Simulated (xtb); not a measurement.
CH$_{5}$FGeS: geometry relaxation (part 1 of 2)

CH$_{5}$FGeS, SMILES C[S][GeH2][F], computed with GFN2-xTB (xtb 6.7.1).

The geometry comes from this level: GFN2-xTB.

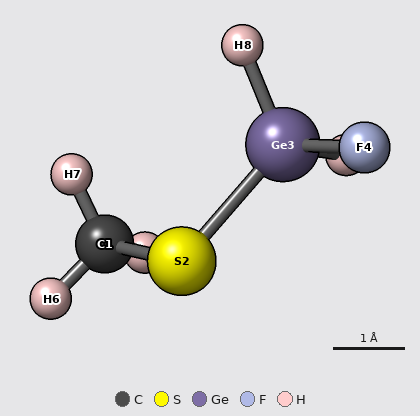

**Figure 1.** The starting structure (ball-and-stick view, seen at a tilt; atoms are numbered from 1 in the order of the input). Sticks mark near contacts. Bond lengths as drawn: C–H 1.08 to 1.09 Å, C–S 1.83 Å, F–Ge 1.74 Å, Ge–H 1.52 Å and Ge–S 2.20 Å.

**Summary**

| quantity | value |
| --- | --- |
| outcome | converged |
| electrons treated | 26 |
| total energy | −14.655347 hartree |
| dispersion energy | −0.004972 hartree |
| basis functions | 33 |
| HOMO | −10.55 eV |
| LUMO | −6.17 eV |
| zero-point energy | 0.053227 hartree |
| dipole moment | 4.38 D |
| wavenumbers, lowest and highest | 37 and 3065 cm⁻¹ |
| hardware | 1 thread of Intel Xeon (Granite Rapids), 64 GiB of memory available, shared host |
| peak memory | 0.075 GiB |

**Input file (start.xyz)**
```
9

C     -0.10541     1.59056    -0.33910
S     -1.06712     0.41172     0.68302
Ge     0.09496    -1.41893     0.30081
F     -0.66043    -2.70170     1.20971
H     -0.12744     1.29090    -1.38218
H     -0.59726     2.54988    -0.22167
H      0.91720     1.65482     0.01962
H      1.50927    -1.42570     0.84723
H      0.03625    -1.95155    -1.11744
```

Launch command:
```bash
xtb start.xyz --chrg 0 --uhf 0 --gfn 2 --ohess tight > start.out 2> xtb.err
```

**What the program printed**
```
* xtb version 6.7.1
   ID    Z sym.   atoms
    1    6 C      1
    2   16 S      2
    3   32 Ge     3
    4    9 F      4
    5    1 H      5-9

           -------------------------------------------------
          |                Calculation Setup                |
           -------------------------------------------------

          program call               : xtb start.xyz --chrg 0 --uhf 0 --gfn 2 --ohess tight
          coordinate file            : start.xyz
          omp threads                :                     1

           -------------------------------------------------
          |                 G F N 2 - x T B                 |
           -------------------------------------------------

      * Hamiltonian:
        H0-scaling (s, p, d)           1.850000    2.230000    2.230000
        zeta-weighting                 0.500000
      * Dispersion:
        s8                             2.700000
        a1                             0.520000
        a2                             5.000000
        s9                             5.000000
      * Repulsion:
        kExp                           1.500000    1.000000
        rExp                           1.000000
      * Coulomb:
        alpha                          2.000000
        third order                    shell-resolved
        anisotropic                    true
        a3                             3.000000
        a5                             4.000000
        cn-shift                       1.200000
        cn-exp                         4.000000
        max-rad                        5.000000

          ...................................................
          :                      SETUP                      :
          :.................................................:
          :  # basis functions                  33          :
          :  # atomic orbitals                  31          :
          :  # shells                           15          :
          :  # electrons                        26          :
          :  max. iterations                   250          :
          :  Hamiltonian                  GFN2-xTB          :
          :  restarted?                      false          :
          :  GBSA solvation                  false          :
          :  PC potential                    false          :
          :  electronic temp.          300.0000000     K    :
          :  accuracy                    1.0000000          :
          :  -> integral cutoff          0.2500000E+02      :
          :  -> integral neglect         0.1000000E-07      :
          :  -> SCF convergence          0.1000000E-05 Eh   :
          :  -> wf. convergence          0.1000000E-03 e    :
          :  Broyden damping             0.4000000          :
          :  net charge                          0          :
          :  unpaired electrons                  0          :
          ...................................................

 iter      E             dE          RMSdq      gap      omega  full diag
   1    -14.5733363 -0.145733E+02  0.558E+00    4.38       0.0  T
   2    -14.5505918  0.227446E-01  0.978E+00    4.80       1.0  T
   3    -14.6943903 -0.143799E+00  0.611E+00    4.69       1.0  T
   4    -14.7301348 -0.357446E-01  0.101E+00    4.39       1.0  T
   5    -14.7334250 -0.329016E-02  0.434E-01    4.34       1.0  T
   6    -14.7335718 -0.146792E-03  0.139E-01    4.38       1.0  T
   7    -14.7335874 -0.156511E-04  0.487E-02    4.38       1.0  T
   8    -14.7335830  0.438897E-05  0.617E-02    4.38       1.0  T
   9    -14.7335885 -0.542813E-05  0.447E-03    4.38       7.5  T
  10    -14.7335885 -0.414631E-07  0.213E-03    4.38      15.6  T
  11    -14.7335885 -0.717845E-09  0.563E-04    4.38      59.2  T
  12    -14.7335885 -0.195689E-09  0.905E-05    4.38     368.5  T

   *** convergence criteria satisfied after 12 iterations ***

         #    Occupation            Energy/Eh            Energy/eV
      -------------------------------------------------------------
         1        2.0000           -0.7942842             -21.6136
       ...           ...                  ...                  ...
         7        2.0000           -0.4998293             -13.6010
         8        2.0000           -0.4971260             -13.5275
         9        2.0000           -0.4911070             -13.3637
        10        2.0000           -0.4856063             -13.2140
        11        2.0000           -0.4578060             -12.4575
        12        2.0000           -0.4358519             -11.8601
        13        2.0000           -0.3876817             -10.5494 (HOMO)
        14                         -0.2268075              -6.1717 (LUMO)
        15                         -0.1758078              -4.7840
        16                         -0.1475476              -4.0150
        17                         -0.1056823              -2.8758
        18                         -0.0705366              -1.9194
       ...                                ...                  ...
        31                          1.0002924              27.2193
      -------------------------------------------------------------
                  HL-Gap            0.1608742 Eh            4.3776 eV
             Fermi-level           -0.3072446 Eh           -8.3606 eV

 SCC (total)                   0 d,  0 h,  0 min,  0.004 sec
 SCC setup                      ...        0 min,  0.000 sec (  1.649%)
 Dispersion                     ...        0 min,  0.000 sec (  0.698%)
 classical contributions        ...        0 min,  0.000 sec (  0.256%)
 integral evaluation            ...        0 min,  0.001 sec ( 18.420%)
 iterations                     ...        0 min,  0.002 sec ( 49.635%)
 molecular gradient             ...        0 min,  0.001 sec ( 27.997%)
 printout                       ...        0 min,  0.000 sec (  1.133%)

         :::::::::::::::::::::::::::::::::::::::::::::::::::::
         ::                     SUMMARY                     ::
         :::::::::::::::::::::::::::::::::::::::::::::::::::::
         :: total energy             -14.655346939844 Eh    ::
         :: gradient norm              0.000681784445 Eh/a0 ::
         :: HOMO-LUMO gap              4.377609882386 eV    ::
         ::.................................................::
         :: SCC energy               -14.733586112658 Eh    ::
         :: -> isotropic ES            0.009600209124 Eh    ::
         :: -> anisotropic ES          0.000965128945 Eh    ::
         :: -> anisotropic XC          0.005823688832 Eh    ::
         :: -> dispersion             -0.004971572002 Eh    ::
         :: repulsion energy           0.078239172814 Eh    ::
         :: add. restraining           0.000000000000 Eh    ::
         :: total charge              -0.000000000000 e     ::
         :::::::::::::::::::::::::::::::::::::::::::::::::::::

      -----------------------------------------------------------
     |                   =====================                   |
     |                        A N C O P T                        |
     |                   =====================                   |
     |               Approximate Normal Coordinate               |
     |                Rational Function Optimizer                |
      -----------------------------------------------------------
      -----------------------------------------------------------
     |                   =====================                   |
     |                        A N C O P T                        |
     |                   =====================                   |
     |               Approximate Normal Coordinate               |
     |                Rational Function Optimizer                |
      -----------------------------------------------------------

          ...................................................
          :                      SETUP                      :
          :.................................................:
          :   optimization level             tight          :
          :   max. optcycles                   200          :
          :   ANC micro-cycles                  20          :
          :   degrees of freedom                21          :
          :.................................................:
          :   RF solver                   davidson          :
          :   write xtbopt.log                true          :
          :   linear?                        false          :
          :   energy convergence         0.1000000E-05 Eh   :
          :   grad. convergence          0.8000000E-03 Eh/α :
          :   maxmium RF displ.          1.0000000          :
          :   Hlow (freq-cutoff)         0.1000000E-01      :
          :   Hmax (freq-cutoff)         5.0000000          :
          :   S6 in model hess.         20.0000000          :
          ...................................................

generating ANC from exact Hessian ...
Using Lindh-Hessian (1995)
 Shifting diagonal of input Hessian by    9.2893101232100830E-003
 Lowest  eigenvalues of input Hessian
    0.000000    0.000000    0.000000    0.000000    0.000000    0.000000
    0.010000    0.010293    0.011236    0.014007    0.014564    0.023011
    0.033940    0.036340    0.058154    0.068961    0.127234    0.132120
 Highest eigenvalues
    0.412691    0.486220    0.985486    1.010524    1.114272    1.119397

........................................................................
.............................. CYCLE    1 ..............................
........................................................................

 iter      E             dE          RMSdq      gap      omega  full diag
   1    -14.7335885 -0.147336E+02  0.310E-05    4.38       0.0  T
   2    -14.7335885 -0.994760E-13  0.149E-05    4.38    2238.6  T
   3    -14.7335885  0.490274E-12  0.226E-05    4.38    1475.6  T
     SCC iter.                  ...        0 min,  0.001 sec
     gradient                   ...        0 min,  0.001 sec
 * total energy  :   -14.6553469 Eh     change       -0.8451906E-11 Eh
   gradient norm :     0.0006819 Eh/α   predicted     0.0000000E+00 (-100.00%)
   displ. norm   :     0.0061460 α      lambda       -0.9607635E-06
   maximum displ.:     0.0041027 α      in ANC's #5, #6, #4, ...

   *** GEOMETRY OPTIMIZATION CONVERGED AFTER 1 ITERATIONS ***

------------------------------------------------------------------------
 total energy gain   :        -0.0000000 Eh       -0.0000 kcal/mol
 total RMSD          :         0.0000000 a0        0.0000 Å
 total power (kW/mol):        -0.0000000 (step)   -0.0000 (real)
------------------------------------------------------------------------

 ANCopt (total)                0 d,  0 h,  0 min,  0.003 sec
 optimizer setup                ...        0 min,  0.000 sec (  1.444%)
 model hessian                  ...        0 min,  0.000 sec (  6.252%)
 ANC generation                 ...        0 min,  0.000 sec (  2.670%)
 coordinate transformation      ...        0 min,  0.000 sec (  0.261%)
 single point calculation       ...        0 min,  0.002 sec ( 81.913%)
 optimization log               ...        0 min,  0.000 sec (  1.290%)
 hessian update                 ...        0 min,  0.000 sec (  0.021%)
 rational function              ...        0 min,  0.000 sec (  2.427%)

================
 final structure:
================
9
 xtb: 6.7.1
C           -0.10541000000000        1.59056000000000       -0.33910000000000
S           -1.06712000000000        0.41172000000000        0.68302000000000
Ge           0.09496000000000       -1.41893000000000        0.30081000000000
F           -0.66043000000000       -2.70170000000000        1.20971000000000
H           -0.12744000000000        1.29090000000000       -1.38218000000000
H           -0.59726000000000        2.54988000000000       -0.22167000000000
H            0.91720000000000        1.65482000000000        0.01962000000000
H            1.50927000000000       -1.42570000000000        0.84723000000000
H            0.03625000000000       -1.95155000000000       -1.11744000000000

 Bond Distances (Angstroems)
 ---------------------------
C1-S2=1.8328         C1-H5=1.0855         C1-H6=1.0844         C1-H7=1.0856         S2-C1=1.8328         S2-Ge3=2.2018
Ge3-S2=2.2018        Ge3-F4=1.7442        Ge3-H8=1.5162        Ge3-H9=1.5161        F4-Ge3=1.7442        H5-C1=1.0855
H6-C1=1.0844         H7-C1=1.0856         H8-Ge3=1.5162        H9-Ge3=1.5161
 C  H  Rav=1.0852 sigma=0.0005  Rmin=1.0844  Rmax=1.0856     3
 S  C  Rav=1.8328 sigma=0.0000  Rmin=1.8328  Rmax=1.8328     1
 Ge H  Rav=1.5162 sigma=0.0001  Rmin=1.5161  Rmax=1.5162     2
 Ge F  Rav=1.7442 sigma=0.0000  Rmin=1.7442  Rmax=1.7442     1
 Ge S  Rav=2.2018 sigma=0.0000  Rmin=2.2018  Rmax=2.2018     1

 selected bond angles (degree)
 --------------------
H5-C1-S2=110.35                H6-C1-S2=105.70                H6-C1-H5=109.82                H7-C1-S2=110.37
H7-C1-H5=110.67                H7-C1-H6=109.82                Ge3-S2-C1= 99.27               F4-Ge3-S2=107.00
H8-Ge3-S2=115.69               H8-Ge3-F4=102.29               H9-Ge3-S2=115.72               H9-Ge3-F4=102.26
H9-Ge3-H8=111.82

 selected dihedral angles (degree)
 ---------------------------------
Ge3-S2-C1-H5= 61.50           Ge3-S2-C1-H6=180.17           Ge3-S2-C1-H7=298.86           F4-Ge3-S2-C1=179.66
H8-Ge3-S2-C1= 66.45           H9-Ge3-S2-C1=292.85
           -------------------------------------------------
          |                Final Singlepoint                |
           -------------------------------------------------
```

Time and hardware: the xtb run behind this (9 atoms in its input) needed 0.19 s of wall time on one thread of Intel Xeon 6975P-C (Granite Rapids). The machine was shared with other jobs, which can slow a run.
